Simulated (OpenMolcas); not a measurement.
## SiH₂OF: single-point calculation (part 1 of 2)

- system: SiH₂OF, multiplicity 2, SMILES O[SiH]F
- method: CASSCF/ANO-R1, sfX2C (OpenMolcas 26.06)

The geometry comes from this level: PBE0-D4/def2-TZVP.

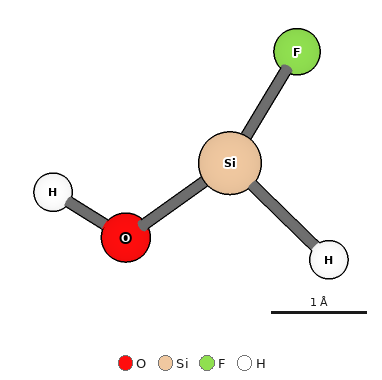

**Figure 1.** The structure as given in the input (ball-and-stick view, seen at a tilt). Bond lengths as drawn: F–Si 1.60 Å, H–O 0.96 Å, H–Si 1.49 Å and O–Si 1.64 Å.

## The input
```
&GATEWAY
  Coord = struct.xyz
  Basis = ANO-R0
  Group = NoSym

&SEWARD

&RASSCF
  FileOrb = $CurrDir/step1.RasOrb
  Alter = 1
  1 9 16
  Spin = 2
  Nactel = 3 0 0
  Inactive = 15
  Ras2 = 3
  OrbListing = Nothing
>>> COPY $Project.RunFile RUNFIL1
>>> COPY $Project.RasOrb INPORB

&GATEWAY
  Coord = struct.xyz
  Basis = ANO-R1
  Group = NoSym

&SEWARD
>>> COPY $Project.RunFile RUNFIL2

&EXPBAS

&RASSCF
  FileOrb = $Project.ExpOrb
  Spin = 2
  Nactel = 3 0 0
  Inactive = 15
  Ras2 = 3
  OrbListing = Nothing
```

## File struct.xyz
```
5

O     -0.615200    -0.884600    -0.276300
Si     0.283900     0.245700     0.493100
F      0.207000     1.646500    -0.283100
H     -1.564500    -0.765100    -0.338000
H      1.688800    -0.242600     0.404400
```

Command:
```bash
export MOLCAS_MEM=1860
pymolcas step2.inp > step2.log
```

## What the program printed
```
--- Start Module: gateway ---

                                              &GATEWAY

                       available to each process: 1.9 GB of memory, 1 thread

++    Symmetry information:
      ---------------------

                    Character Table for C1

                             E
                    a        1  x, y, xy, Rz, z, xz, Ry, yz, Rx, I
--

++    Basis set information:
      ----------------------

      Basis set label: O.ANO-R...2S1P.

      Electronic valence basis set:
      ------------------
      Associated Effective Charge   8.000000 au
      Associated Actual Charge      8.000000 au
      Nuclear Model: Finite nucleus - Gaussian distribution
        Gaussian exponent, Xi/bohr**(-2):  5.86314E+08

      Shell  nPrim  nBasis  Cartesian Spherical Contaminant
         s      13       2        X
         p       8       1        X

      Basis set label: SI.ANO-R...3S2P.

      Electronic valence basis set:
      ------------------
      Associated Effective Charge  14.000000 au
      Associated Actual Charge     14.000000 au
      Nuclear Model: Finite nucleus - Gaussian distribution
        Gaussian exponent, Xi/bohr**(-2):  4.34677E+08

      Shell  nPrim  nBasis  Cartesian Spherical Contaminant
         s      16       3        X
         p      11       2        X

      Basis set label: F.ANO-R...2S1P.

      Electronic valence basis set:
      ------------------
      Associated Effective Charge   9.000000 au
      Associated Actual Charge      9.000000 au
      Nuclear Model: Finite nucleus - Gaussian distribution
        Gaussian exponent, Xi/bohr**(-2):  5.35469E+08

      Shell  nPrim  nBasis  Cartesian Spherical Contaminant
         s      13       2        X
         p       8       1        X

      Basis set label: H.ANO-R...1S.

      Electronic valence basis set:
      ------------------
      Associated Effective Charge   1.000000 au
      Associated Actual Charge      1.000000 au
      Nuclear Model: Finite nucleus - Gaussian distribution
        Gaussian exponent, Xi/bohr**(-2):  2.12482E+09

      Shell  nPrim  nBasis  Cartesian Spherical Contaminant
         s       7       1        X
--

++    Molecular structure info:
      -------------------------

                    ************************************************
                    **** Cartesian Coordinates / bohr, angstrom ****
                    ************************************************

     Center  Label                x              y              z                     x              y              z
        1      O1              -1.162560      -1.671652      -0.522131             -0.615200      -0.884600      -0.276300
        2      SI2              0.536493       0.464306       0.931824              0.283900       0.245700       0.493100
        3      F3               0.391173       3.111434      -0.534981              0.207000       1.646500      -0.283100
        4      H4              -2.956477      -1.445829      -0.638727             -1.564500      -0.765100      -0.338000
        5      H5               3.191369      -0.458448       0.764205              1.688800      -0.242600       0.404400

                    ***************************************
                    *    InterNuclear Distances / bohr    *
                    ***************************************

               1 O1            2 SI2           3 F3            4 H4            5 H5
    1 O1       0.000000
    2 SI2      3.092423        0.000000
    3 F3       5.029131        3.029839        0.000000
    4 H4       1.811830        4.279730        5.655632        0.000000
    5 H5       4.699279        2.815659        4.719432        6.382723        0.000000

                    *******************************************
                    *    InterNuclear Distances / angstrom    *
                    *******************************************

               1 O1            2 SI2           3 F3            4 H4            5 H5
    1 O1       0.000000
    2 SI2      1.636440        0.000000
    3 F3       2.661302        1.603322        0.000000
    4 H4       0.958779        2.264735        2.992832        0.000000
    5 H5       2.486751        1.489983        2.497416        3.377592        0.000000
--

            Nuclear Potential Energy            110.13676688 au

--- Stop Module: gateway /rc=_RC_ALL_IS_WELL_ ---

--- Start Module: seward ---

                                              &SEWARD

                       available to each process: 1.9 GB of memory, 1 thread

               SEWARD will generate:
                  Multipole Moment integrals up to order  2
                  Kinetic Energy integrals
                  Nuclear Attraction integrals (finite nuclei - Gaussian type)
                  One-Electron Hamiltonian integrals
                  Velocity integrals
                  Relativistic X2C integrals
                  Orbital angular momentum around (  0.0628   0.6685   0.1182 )
                  Velocity quadrupole around (  0.0628   0.6685   0.1182 )
                  Atomic mean-field integrals
                  Two-Electron Repulsion integrals

                   Integrals are discarded if absolute value <: 1.00E-14
                   Integral cutoff threshold is set to       <: 1.00E-16

            Nuclear Potential Energy            110.13676688 au

      Basis set specifications :
      Symmetry species         a
      Basis functions           21

--- Stop Module: seward /rc=_RC_ALL_IS_WELL_ ---
--- Module seward spent 1 second ---

--- Start Module: rasscf ---

                                              &RASSCF

                       available to each process: 1.9 GB of memory, 1 thread

      Header of the ONEINT file:
      --------------------------

      OrdInt status: non-squared

      Cartesian coordinates in angstrom:
      -----------------------------------------------------
      No.  Label        X            Y            Z
      -----------------------------------------------------
       1   O1        -0.61520000  -0.88460000  -0.27630000
       2   SI2        0.28390000   0.24570000   0.49310000
       3   F3         0.20700000   1.64650000  -0.28310000
       4   H4        -1.56450000  -0.76510000  -0.33800000
       5   H5         1.68880000  -0.24260000   0.40440000
      -----------------------------------------------------
      Nuclear repulsion energy =  110.13676688

++    Wave function specifications:
      -----------------------------

      Number of closed shell electrons          30
      Number of electrons in active shells       3
      Max number of holes in RAS1 space          0
      Max nr of electrons in RAS3 space          0
      Number of inactive orbitals               15
      Number of active orbitals                  3
      Number of secondary orbitals               3
      Spin quantum number                      0.5
      State symmetry                             1
--

++    Orbital specifications:
      -----------------------

      Symmetry species                           1
                                                 a
      Frozen orbitals                            0
      Inactive orbitals                         15
      Active orbitals                            3
      RAS1 orbitals                              0
      RAS2 orbitals                              3
      RAS3 orbitals                              0
      Secondary orbitals                         3
      Deleted orbitals                           0
      Number of basis functions                 21
--

++    CI expansion specifications:
      ----------------------------

      Number of CSFs                             8
      Number of determinants                     9
      Number of root(s) required                 1
      Root chosen for geometry opt.              1
      CI root used                               1

      highest root included in the CI            1
      max. size of the explicit Hamiltonian      8
--

++    Optimization specifications:
      ----------------------------

      RASSCF algorithm: Conventional
      Maximum number of macro iterations       200
      Maximum number of SX iterations          100
      Threshold for RASSCF energy            1.000E-08
      Threshold for max MO rotation          1.000E-01
      Threshold for max BLB element          1.000E-04
      Level shift parameter                  5.000E-01
      Make Quasi-Newton update
--

      The MO-coefficients are taken from the file:
      step1.RasOrb
      Title: RASSCF canonical orbitals for CASPT2

      Total molecular charge    0.00

      Molecular orbitals exchanged:
        In symmetry  1 :   9  16

      ************************************************************************************************************************
      *                                            Wave function control section                                             *
      ************************************************************************************************************************

                                         RASSCF iterations: Energy and convergence statistics
                                         ----------------------------------------------------

          iter iter root      energy       change     param      element    value   shift minimum  type update hh:mm:ss
 Nr of preliminary CI iterations:   1
        1   1    5    1  -464.64673973    0.00E+00   3.52E-01*  18  19 1  2.00E-03*  0.17   0.00    SX    NO    0:00:00
        2   1    8    1  -464.65191308   -5.17E-03* -1.29E-01*  14  18 1  3.64E-03*  0.17   0.00    SX    NO    0:00:00
        3   1    8    1  -464.65404500   -2.13E-03* -7.53E-02   14  18 1  4.24E-03*  0.17   0.00    SX    NO    0:00:00
        4   1    8    1  -464.65499535   -9.50E-04* -5.39E-02   14  18 1  3.81E-03*  0.16   0.00    SX    NO    0:00:00
        5   1    8    1  -464.65561348   -6.18E-04* -2.51E-01*  14  18 1  2.97E-03*  0.16   2.50    QN   YES    0:00:00
        6   1   10    1  -464.65758263   -1.97E-03*  8.22E-02   11  21 1 -3.73E-03*  0.15   1.11    QN   YES    0:00:00
        7   1   10    1  -464.65778029   -1.98E-04*  4.51E-02   15  16 1 -4.03E-03*  0.14   1.59    QN   YES    0:00:00
        8   1   10    1  -464.65800379   -2.23E-04*  1.10E-01*  14  18 1 -4.60E-03*  0.14   2.50    QN   YES    0:00:00
        9   1   10    1  -464.65862598   -6.22E-04*  1.13E-01*  14  18 1 -5.22E-03*  0.14   2.18    QN   YES    0:00:00
       10   1    9    1  -464.65933203   -7.06E-04*  9.10E-02   16  21 1 -5.75E-03*  0.14   2.07    QN   YES    0:00:00
       11   1   10    1  -464.66005750   -7.25E-04*  8.10E-02   16  21 1 -6.29E-03*  0.14   2.21    LS   YES    0:00:00
       12   1    9    1  -464.66034268   -2.85E-04* -3.62E-02   16  21 1 -6.85E-03*  0.14   1.38    QN   YES    0:00:00
       13   1    9    1  -464.66074003   -3.97E-04* -3.90E-02   16  21 1 -3.91E-03*  0.14   2.27    LS   YES    0:00:00
       14   1    9    1  -464.66091506   -1.75E-04* -1.76E-02   14  18 1  1.94E-03*  0.14   1.15    QN   YES    0:00:00
       15   1    8    1  -464.66095384   -3.88E-05*  1.05E-02   11  21 1 -8.18E-04*  0.14   1.22    QN   YES    0:00:00
       16   1    7    1  -464.66095933   -5.49E-06*  4.35E-03   16  21 1  2.51E-04*  0.14   1.03    QN   YES    0:00:00
       17   1    7    1  -464.66096076   -1.43E-06*  2.25E-03   14  18 1 -1.67E-04*  0.14   1.46    QN   YES    0:00:00
       18   1    6    1  -464.66096126   -4.98E-07*  7.87E-04   14  18 1 -1.44E-04*  0.14   1.27    QN   YES    0:00:00
       19   1    6    1  -464.66096135   -9.25E-08*  4.20E-04   14  18 1 -6.83E-05   0.14   1.52    QN   YES    0:00:00
       20   1    6    1  -464.66096139   -3.32E-08*  2.20E-04    9  18 1 -3.07E-05   0.14   1.35    QN   YES    0:00:00
       21   1    5    1  -464.66096139   -6.81E-09   8.13E-05   14  21 1  1.95E-05   0.14   1.33    QN   YES    0:00:00
      Convergence after 21 iterations
       22   1    5    1  -464.66096139   -1.25E-09   8.13E-05   14  21 1  6.13E-06   0.14   1.33    QN   YES    0:00:00

      ************************************************************************************************************************
                                                      Wave function printout:
                       occupation of active orbitals, and spin coupling of open shells (u,d: Spin up or down)
      ************************************************************************************************************************

      Note: transformation to natural orbitals
      has been made, which may change the order of the CSFs.

      printout of CI-coefficients larger than  0.05 for root  1
      energy=    -464.660961
      conf/sym  111     Coeff  Weight
             1  2u0   0.99403 0.98810
             8  0u2   0.10853 0.01178

      Natural orbitals and occupation numbers for root  1
      sym 1:   1.976287   1.000036   0.023677

      ************************************************************************************************************************
      *                                                    Final results                                                     *
      ************************************************************************************************************************

++    Final optimization conditions:
      ------------------------------

      Average CI energy                            -464.66096139
      RASSCF energy for state  1                   -464.66096139
      Super-CI energy                                -0.00000000
      RASSCF energy change                           -0.00000000
      Max change in MO coefficients              -6.245E-05
      Max non-diagonal density matrix element     8.133E-05
      Maximum BLB matrix element                  6.135E-06
      (orbital pair  14,  21 in symmetry   1)
      Norm of electronic gradient            1.155E-05
--

      Final state energy(ies):
      ------------------------

::    RASSCF root number  1 Total energy:   -464.66096139
      Von Neumann Entropy (Root   1) =  0.59277

      Mulliken population analysis for root number:  1
      -----------------------------------------------

++    Molecular charges:
      ------------------

      Mulliken charges per centre
      ---------------------------

                O1      SI2     F3      H4      H5
      Total    8.5516 13.2459  9.3328  0.6771  1.1926

      N-E     -0.5516  0.7541 -0.3328  0.3229 -0.1926

      Total electronic charge=   33.000000

      Total            charge=   -0.000000
--

      Expectation values of various properties for root number:  1
      -----------------------------------------------------------

++    Molecular properties:
      ---------------------

      Charge (e):
                      =   -0.0000
      Dipole Moment (debye):
      Origin of the operator (angstrom)=    0.0332    0.3538    0.0625
                   X= -2.6038E+00               Y=  3.3293E-01               Z=  5.8827E-01           Total=  2.6901E+00
      Quadrupole Moment (debye*angstrom):
      Origin of the operator (angstrom)=    0.0332    0.3538    0.0625
                  XX= -2.7460E+01              XY=  1.3921E+00              XZ= -3.4498E-01              YY= -3.0834E+01
                  YZ=  1.9946E-01              ZZ= -2.7476E+01
      In traceless form (debye*angstrom)
                  XX=  1.6946E+00              XY=  2.0882E+00              XZ= -5.1746E-01              YY= -3.3657E+00
                  YZ=  2.9919E-01              ZZ=  1.6711E+00
--

      Mulliken spin population analysis for root number:  1
      ---------------------------------------------------

++    Molecular charges:
      ------------------

      Mulliken spin population per centre
      ---------------------------

                O1      SI2     F3      H4      H5
      Total    0.1527  0.7181  0.0939 -0.0069  0.0422

      Total electronic spin=    1.000000
--

      LoProp population analysis for root number:  1
      -----------------------------------------------

++    LoProp analysis:
      ----------------

++    Static properties:
      ------------------

      LoProp Charges per center

                   O1       SI2      F3       H4       H5
      Nuclear      8.0000  14.0000   9.0000   1.0000   1.0000
      Electronic  -8.4268 -13.4237  -9.2526  -0.7355  -1.1613

      Total       -0.4268   0.5763  -0.2526   0.2645  -0.1613
--
```

The OpenMolcas run behind this (5 atoms in its input) needed 12 s (wall time) on one thread of Intel Xeon Platinum 8259CL (Skylake/Cascade Lake). The host was shared with other jobs, which can slow a run.
